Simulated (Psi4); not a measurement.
# B3LYP/6-31G(d) (Cartesian functions) run of C4H5N (3-butenenitrile)

What is the energy change on altering one bond length of C4H5N (3-butenenitrile) at B3LYP/6-31G* (Cartesian functions)? 

The results are computed with Psi4 1.11.

2 further runs of the same task are left out: 2 set aside as unsound or not needed.

### 1 Starting point

The species is C4H5N (10 atoms), meant as a singlet with charge 0. As SMILES, `C=CCC#N`. The coordinates come from a PBE0-D4/def2-TZVP relaxation. This is one conformer, not always the lowest.

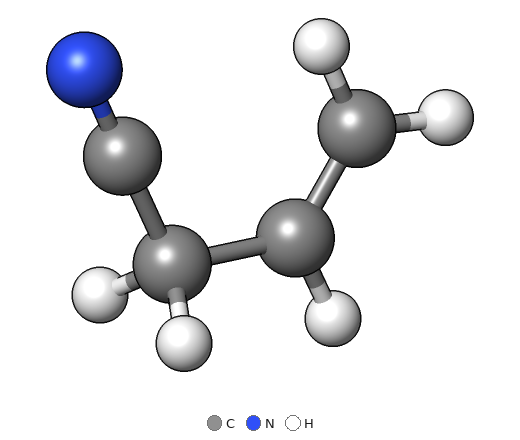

Viewed from a chosen angle; carbon grey, nitrogen blue, hydrogen white.

### 2 Energy and forces at B3LYP/6-31G(d) (Cartesian functions)

Input file c4h5n.xyz:

```xyz
10
C4H5N
C     -1.129800    -0.688300    -0.726400
C     -0.331500    -0.736700     0.326700
C      0.719500     0.278700     0.674500
C      0.811600     1.377200    -0.272100
N      0.873900     2.238900    -1.029700
H     -1.078900     0.123300    -1.444900
H     -1.863000    -1.465500    -0.902800
H     -0.403000    -1.561200     1.030500
H      0.524400     0.697000     1.668600
H      1.702000    -0.202800     0.738800
```

Input file job.py:

```python
import psi4

psi4.set_memory('1600 MB')
psi4.set_num_threads(1)
psi4.core.set_output_file('psi4.out', False)

with open('c4h5n.xyz') as f:
    atoms = ''.join(f.readlines()[2:])
mol = psi4.geometry('0 1\n' + atoms + 'symmetry c1')

psi4.set_options({
    'reference': 'rks',
    'puream': False,
    'e_convergence': 1e-09,
    'd_convergence': 1e-08,
    'scf_type': 'pk',
    'dft_radial_points': 99,
    'dft_spherical_points': 590,
})

result, w = psi4.gradient("b3lyp/6-31G*", return_wfn=True)
psi4.oeprop(w, "WIBERG_LOWDIN_INDICES", "MULLIKEN_CHARGES", "QUADRUPOLE", title="B3LYP")
print('gradient / Eh bohr^-1')
print(result.np.round(6))
print(f'energy = {w.energy():.10f} Eh')
```

Started as:

```
$ python job.py
```

psi4.out:

```text
gradient() will perform analytic gradient computation.

   => Loading Basis Set <=

    Name: 6-31G*
    Role: ORBITAL
    Keyword: BASIS

         ---------------------------------------------------------
                                   SCF
                              RKS Reference
                        1 Threads,   1525 MiB Core
         ---------------------------------------------------------

  ==> Geometry <==

    Molecular point group: c1
    Full point group: C1

    Geometry (in Angstrom), charge = 0, multiplicity = 1:

       Center              X                  Y                   Z               Mass
    ------------   -----------------  -----------------  -----------------  -----------------
         C           -1.308010652733    -1.161050457404    -0.528198947266    12.000000000000
         C           -0.509710652733    -1.209450457404     0.524901052734    12.000000000000
         C            0.541289347267    -0.194050457404     0.872701052734    12.000000000000
         C            0.633389347267     0.904449542596    -0.073898947266    12.000000000000
         N            0.695689347267     1.766149542596    -0.831498947266    14.003074004430
         H           -1.257110652733    -0.349450457404    -1.246698947266     1.007825032230
         H           -2.041210652733    -1.938250457404    -0.704598947266     1.007825032230
         H           -0.581210652733    -2.033950457404     1.228701052734     1.007825032230
         H            0.346189347267     0.224249542596     1.866801052734     1.007825032230
         H            1.523789347267    -0.675550457404     0.937001052734     1.007825032230

  Running in c1 symmetry.

  Rotational constants: A =      0.38474  B =      0.12499  C =      0.09600 [cm^-1]
  Rotational constants: A =  11534.33265  B =   3747.18893  C =   2878.02744 [MHz]
  Nuclear repulsion =  143.411191678267613

  Charge       = 0
  Multiplicity = 1
  Electrons    = 36
  Nalpha       = 18
  Nbeta        = 18

  ==> Algorithm <==

  SCF Algorithm Type is PK.
  DIIS enabled.
  MOM disabled.
  Fractional occupation disabled.
  Guess Type is SAD.
  Energy threshold   = 1.00e-09
  Density threshold  = 1.00e-08
  Integral threshold = 1.00e-12

  ==> Primary Basis <==

  Basis Set: 6-31G*
    Blend: 6-31G*
    Number of shells: 40
    Number of basis functions: 85
    Number of Cartesian functions: 85
    Spherical Harmonics?: false
    Max angular momentum: 2

  ==> DFT Potential <==

   => LibXC <=

    Version 7.1.2

   => Composite Functional: B3LYP <=

    B3LYP Hyb-GGA Exchange-Correlation Functional

    Deriv               =              1
    GGA                 =           TRUE
    Meta                =          FALSE

    Exchange Hybrid     =           TRUE
    MP2 Hybrid          =          FALSE

   => Exchange Functionals <=

    0.0800   Slater exchange
    0.7200         Becke 88

   => Exact (HF) Exchange <=

    0.2000               HF

   => Correlation Functionals <=

    0.1900   Vosko, Wilk & Nusair (VWN5_RPA)
    0.8100   Lee, Yang & Parr

   => LibXC Density Thresholds  <==

    XC_HYB_GGA_XC_B3LYP:  1.00E-15

   => Molecular Quadrature <=

    Radial Scheme          =       TREUTLER
    Pruning Scheme         =           NONE
    Nuclear Scheme         =       TREUTLER

    Blocking Scheme        =         OCTREE
    BS radius alpha        =              1
    Pruning alpha          =              1
    Radial Points          =             99
    Spherical Points       =            590
    Total Points           =         545565
    Total Blocks           =           3897
    Max Points             =            256
    Max Functions          =             84
    Weights Tolerance      =       1.00E-15

  ==> Integral Setup <==

  Using in-core PK algorithm.
   Calculation information:
      Number of atoms:                  10
      Number of AO shells:              40
      Number of primitives:             95
      Number of atomic orbitals:        85
      Number of basis functions:        85

      Integral cutoff                 1.00e-12
      Number of threads:                 1

  Performing in-core PK
  Using 13362680 doubles for integral storage.
  We computed 315358 shell quartets total.
  Whereas there are 336610 unique shell quartets.

  ==> DiskJK: Disk-Based J/K Matrices <==

    J tasked:                  Yes
    K tasked:                  Yes
    wK tasked:                  No
    Memory [MiB]:              398
    Schwarz Cutoff:          1E-12

  Cached 50.0% of DFT collocation blocks in 0.561 [GiB].

  Minimum eigenvalue in the overlap matrix is 1.2250118003E-03.
  Reciprocal condition number of the overlap matrix is 1.7549788121E-04.
    Using symmetric orthogonalization.

  ==> Pre-Iterations <==

  SCF Guess: Superposition of Atomic Densities via on-the-fly atomic UHF (no occupation information).

   -------------------------
    Irrep   Nso     Nmo
   -------------------------
     A         85      85
   -------------------------
    Total      85      85
   -------------------------

  ==> Iterations <==

                        Total Energy        Delta E     RMS |[F,P]|

   @RKS iter SAD:  -209.37358443694066   -2.09374e+02   0.00000e+00
   @RKS iter   1:  -209.82849427393577   -4.54910e-01   9.17592e-03 DIIS/ADIIS
   @RKS iter   2:  -209.65005604888722    1.78438e-01   1.16302e-02 DIIS/ADIIS
   @RKS iter   3:  -210.07913921711636   -4.29083e-01   4.34429e-03 DIIS/ADIIS
   @RKS iter   4:  -210.14108017535756   -6.19410e-02   6.73270e-04 DIIS/ADIIS
   @RKS iter   5:  -210.14248721552553   -1.40704e-03   1.48859e-04 DIIS/ADIIS
   @RKS iter   6:  -210.14256556783840   -7.83523e-05   3.40810e-05 DIIS
   @RKS iter   7:  -210.14256925927555   -3.69144e-06   1.44466e-05 DIIS
   @RKS iter   8:  -210.14256991039932   -6.51124e-07   4.82748e-06 DIIS
   @RKS iter   9:  -210.14256998958967   -7.91904e-08   8.69388e-07 DIIS
   @RKS iter  10:  -210.14256999178232   -2.19265e-09   2.36791e-07 DIIS
   @RKS iter  11:  -210.14256999197934   -1.97019e-10   3.16271e-08 DIIS
   @RKS iter  12:  -210.14256999198233   -2.98428e-12   5.33813e-09 DIIS
  Energy and wave function converged.

  ==> Post-Iterations <==

   Electrons on quadrature grid:
      Ntotal   =   35.9999986239 ; deviation = -1.376e-06

    Orbital Energies [Eh]
    ---------------------

    Doubly Occupied:

       1A    -14.332496     2A    -10.243866     3A    -10.227575
       4A    -10.213020     5A    -10.193871     6A     -0.910154
       7A     -0.826760     8A     -0.735506     9A     -0.596771
      10A     -0.515625    11A     -0.483010    12A     -0.475319
      13A     -0.424271    14A     -0.379341    15A     -0.357146
      16A     -0.331615    17A     -0.331302    18A     -0.277423

    Virtual:

      19A      0.005563    20A      0.033953    21A      0.040396
      22A      0.095713    23A      0.126767    24A      0.140259
      25A      0.166014    26A      0.182915    27A      0.194787
      28A      0.288261    29A      0.316985    30A      0.364010
      31A      0.509947    32A      0.524367    33A      0.534874
      34A      0.582245    35A      0.591546    36A      0.608616
      37A      0.635403    38A      0.663555    39A      0.687794
      40A      0.707430    41A      0.745014    42A      0.767802
      43A      0.812435    44A      0.838413    45A      0.868302
      46A      0.874067    47A      0.880351    48A      0.914397
      49A      0.936374    50A      0.979089    51A      1.103568
      52A      1.119731    53A      1.218672    54A      1.319953
      55A      1.475571    56A      1.492960    57A      1.517526
      58A      1.530306    59A      1.567095    60A      1.655190
      61A      1.714996    62A      1.805876    63A      1.854157
      64A      1.912058    65A      1.945436    66A      1.956582
      67A      2.008205    68A      2.019338    69A      2.116086
      70A      2.185589    71A      2.264874    72A      2.287416
      73A      2.423085    74A      2.471552    75A      2.663908
      76A      2.721570    77A      2.773005    78A      2.803355
      79A      2.983787    80A      3.243236    81A      4.045349
      82A      4.099925    83A      4.160568    84A      4.298693
      85A      4.666565

    Final Occupation by Irrep:
              A
    DOCC [    18 ]
    NA   [    18 ]
    NB   [    18 ]

  @RKS Final Energy:  -210.14256999198233

   => Energetics <=

    Nuclear Repulsion Energy =            143.4111916782676133
    One-Electron Energy =                -565.7081670581305843
    Two-Electron Energy =                 236.7466656681693848
    DFT Exchange-Correlation Energy =     -24.5922602802887731
    Empirical Dispersion Energy =           0.0000000000000000
    VV10 Nonlocal Energy =                  0.0000000000000000
    Total Energy =                       -210.1425699919823273

Computation Completed

Properties will be evaluated at   0.000000,   0.000000,   0.000000 [a0]

Properties computed using the SCF density matrix

 Multipole Moments:

 ------------------------------------------------------------------------------------
     Multipole            Electronic (a.u.)      Nuclear  (a.u.)        Total (a.u.)
 ------------------------------------------------------------------------------------

 L = 1.  Multiply by 2.5417464519 to convert [e a0] to [Debye]
 Dipole X            :          1.7718555           -1.8859155           -0.1140600
 Dipole Y            :          3.3678035           -4.4796269           -1.1118234
 Dipole Z            :         -1.0203568            1.9534815            0.9331247
 Magnitude           :                                                    1.4559817

 ------------------------------------------------------------------------------------

	total time  =         18 seconds =       0.30 minutes

         ------------------------------------------------------------
                                   SCF GRAD
         ------------------------------------------------------------

  ==> Geometry <==

    Molecular point group: c1
    Full point group: C1

    Geometry (in Angstrom), charge = 0, multiplicity = 1:

       Center              X                  Y                   Z               Mass
    ------------   -----------------  -----------------  -----------------  -----------------
         C           -1.308010652733    -1.161050457404    -0.528198947266    12.000000000000
         C           -0.509710652733    -1.209450457404     0.524901052734    12.000000000000
         C            0.541289347267    -0.194050457404     0.872701052734    12.000000000000
         C            0.633389347267     0.904449542596    -0.073898947266    12.000000000000
         N            0.695689347267     1.766149542596    -0.831498947266    14.003074004430
         H           -1.257110652733    -0.349450457404    -1.246698947266     1.007825032230
         H           -2.041210652733    -1.938250457404    -0.704598947266     1.007825032230
         H           -0.581210652733    -2.033950457404     1.228701052734     1.007825032230
         H            0.346189347267     0.224249542596     1.866801052734     1.007825032230
         H            1.523789347267    -0.675550457404     0.937001052734     1.007825032230

  Nuclear repulsion =  143.411191678267613

  ==> Basis Set <==

  Basis Set: 6-31G*
    Blend: 6-31G*
    Number of shells: 40
    Number of basis functions: 85
    Number of Cartesian functions: 85
    Spherical Harmonics?: false
    Max angular momentum: 2

  ==> DirectJKGrad: Integral-Direct SCF Gradients <==

    Gradient:                    1
    J tasked:                  Yes
    K tasked:                  Yes
    wK tasked:                  No
    Integrals threads:           1
    Schwarz Cutoff:          1E-12

  ==> DFT Potential <==

   => LibXC <=

    Version 7.1.2

   => Composite Functional: B3LYP <=

    B3LYP Hyb-GGA Exchange-Correlation Functional

    Deriv               =              1
    GGA                 =           TRUE
    Meta                =          FALSE

    Exchange Hybrid     =           TRUE
    MP2 Hybrid          =          FALSE

   => Exchange Functionals <=

    0.0800   Slater exchange
    0.7200         Becke 88

   => Exact (HF) Exchange <=

    0.2000               HF

   => Correlation Functionals <=

    0.1900   Vosko, Wilk & Nusair (VWN5_RPA)
    0.8100   Lee, Yang & Parr

   => LibXC Density Thresholds  <==

    XC_HYB_GGA_XC_B3LYP:  1.00E-15

   => Molecular Quadrature <=

    Radial Scheme          =       TREUTLER
    Pruning Scheme         =           NONE
    Nuclear Scheme         =       TREUTLER

    Blocking Scheme        =         OCTREE
    BS radius alpha        =              1
    Pruning alpha          =              1
    Radial Points          =             99
    Spherical Points       =            590
    Total Points           =         545565
    Total Blocks           =           3897
    Max Points             =            256
    Max Functions          =             84
    Weights Tolerance      =       1.00E-15

  -Total Gradient:
     Atom            X                  Y                   Z
    ------   -----------------  -----------------  -----------------
       1        0.005158832871     0.000016892638     0.006596503514
       2       -0.001147096583     0.004073144788    -0.005360835978
       3       -0.002798274305     0.000735297213    -0.004338369337
       4        0.000241782871     0.013914102479    -0.013058994078
       5       -0.001609772491    -0.021266916841     0.018514582664
       6        0.000721552514    -0.000433809173     0.001284827263
       7        0.001666971518     0.001093940151     0.001024382376
       8       -0.000045544382     0.001296177519    -0.001337055238
       9       -0.000097308101    -0.000487763676    -0.002469899049
      10       -0.002092231031     0.001059050210    -0.000856724358

	total time  =          5 seconds =       0.08 minutes

Properties will be evaluated at   0.000000,   0.000000,   0.000000 [a0]

Properties computed using the B3LYP density matrix

 Multipole Moments:

 ------------------------------------------------------------------------------------
     Multipole            Electronic (a.u.)      Nuclear  (a.u.)        Total (a.u.)
 ------------------------------------------------------------------------------------

 L = 1.  Multiply by 2.5417464519 to convert [e a0] to [Debye]
 Dipole X            :          1.7718555           -1.8859155           -0.1140600
 Dipole Y            :          3.3678035           -4.4796269           -1.1118234
 Dipole Z            :         -1.0203568            1.9534815            0.9331247
 Magnitude           :                                                    1.4559817

 L = 2.  Multiply by 1.3450342976 to convert [e a0^2] to [Debye ang]
 Quadrupole XX       :       -121.0838857           99.6454892          -21.4383965
 Quadrupole XY       :       -103.8112582          103.0063282           -0.8049300
 Quadrupole XZ       :        -17.2630785           19.3182409            2.0551624
 Quadrupole YY       :       -212.1658557          186.9684179          -25.1974378
 Quadrupole YZ       :         47.1443668          -45.4902361            1.6541307
 Quadrupole ZZ       :        -95.3502072           73.8945283          -21.4556790
 Traceless XX        :         21.7827639          -20.5239893            1.2587746
 Traceless YY        :        -69.2992062           66.7989395           -2.5002667
 Traceless ZZ        :         47.5164423          -46.2749502            1.2414921

 ------------------------------------------------------------------------------------
  Mulliken Charges: (a.u.)
   Center  Symbol    Alpha    Beta     Spin     Total
       1     C     3.16205  3.16205  0.00000 -0.32409
       2     C     3.03304  3.03304  0.00000 -0.06607
       3     C     3.18570  3.18570  0.00000 -0.37140
       4     C     2.82166  2.82166  0.00000  0.35667
       5     N     3.73404  3.73404  0.00000 -0.46807
       6     H     0.41509  0.41509  0.00000  0.16983
       7     H     0.42483  0.42483  0.00000  0.15033
       8     H     0.42814  0.42814  0.00000  0.14373
       9     H     0.39773  0.39773  0.00000  0.20454
      10     H     0.39773  0.39773  0.00000  0.20454

   Total alpha = 18.00000, Total beta = 18.00000, Total charge = -0.00000

  Wiberg Bond Indices using Orthogonal Lowdin Orbitals:

  Irrep: 1 Size: 10 x 10

                 1                   2                   3                   4                   5

    1     0.00000000000000     2.07533071734430     0.05789392603483     0.01407524520024     0.00704165033991
    2     2.07533071734430     0.00000000000000     1.06798533397106     0.04280313490719     0.03105393119485
    3     0.05789392603483     1.06798533397106     0.00000000000000     1.09869711022223     0.09442555089636
    4     0.01407524520024     0.04280313490719     1.09869711022223     0.00000000000000     3.15990232075690
    5     0.00704165033991     0.03105393119485     0.09442555089636     3.15990232075690     0.00000000000000
    6     0.91726155025927     0.02796895940714     0.00656949742354     0.00835686983968     0.00430194840985
    7     0.92705548015597     0.03125768206779     0.01679916062019     0.00108816264883     0.00012005421168
    8     0.02768074894453     0.90079096777893     0.02274777932059     0.01145275244155     0.00326355322549
    9     0.02457275022132     0.01656789106146     0.88357628473439     0.02629846285823     0.02453680630729
   10     0.02440394829189     0.01735450241117     0.88426062958742     0.02430053319256     0.02528349606265

                 6                   7                   8                   9                  10

    1     0.91726155025927     0.92705548015597     0.02768074894453     0.02457275022132     0.02440394829189
    2     0.02796895940714     0.03125768206779     0.90079096777893     0.01656789106146     0.01735450241117
    3     0.00656949742354     0.01679916062019     0.02274777932059     0.88357628473439     0.88426062958742
    4     0.00835686983968     0.00108816264883     0.01145275244155     0.02629846285823     0.02430053319256
    5     0.00430194840985     0.00012005421168     0.00326355322549     0.02453680630729     0.02528349606265
    6     0.00000000000000     0.00974952967674     0.01830461627158     0.00024283651055     0.00024151064864
    7     0.00974952967674     0.00000000000000     0.00394165915813     0.00022392234880     0.00022127580234
    8     0.01830461627158     0.00394165915813     0.00000000000000     0.00137022589912     0.00132058407120
    9     0.00024283651055     0.00022392234880     0.00137022589912     0.00000000000000     0.00497189697468
   10     0.00024151064864     0.00022127580234     0.00132058407120     0.00497189697468     0.00000000000000

  Atomic Valences:

 #  #
 Irrep: 1
      1:    4.075316016792251
      2:    4.211113120143886
      3:    4.132955272810625
      4:    4.386974592067415
      5:    3.349929311404972
      6:    0.992997318446981
      7:    0.990456926690460
      8:    0.990872887111114
      9:    0.982361076915819
     10:    0.982358377042546
```

The script printed:

```text
gradient / Eh bohr^-1
[[ 5.1590e-03  1.7000e-05  6.5970e-03]
 [-1.1470e-03  4.0730e-03 -5.3610e-03]
 [-2.7980e-03  7.3500e-04 -4.3380e-03]
 [ 2.4200e-04  1.3914e-02 -1.3059e-02]
 [-1.6100e-03 -2.1267e-02  1.8515e-02]
 [ 7.2200e-04 -4.3400e-04  1.2850e-03]
 [ 1.6670e-03  1.0940e-03  1.0240e-03]
 [-4.6000e-05  1.2960e-03 -1.3370e-03]
 [-9.7000e-05 -4.8800e-04 -2.4700e-03]
 [-2.0920e-03  1.0590e-03 -8.5700e-04]]
energy = -210.1425699920 Eh
```

It took 25 s on 1 thread of Intel Xeon Platinum 8488C (Sapphire Rapids), shared host; peak memory 0.92 GiB.

(Part 1 of 2 ends here.)
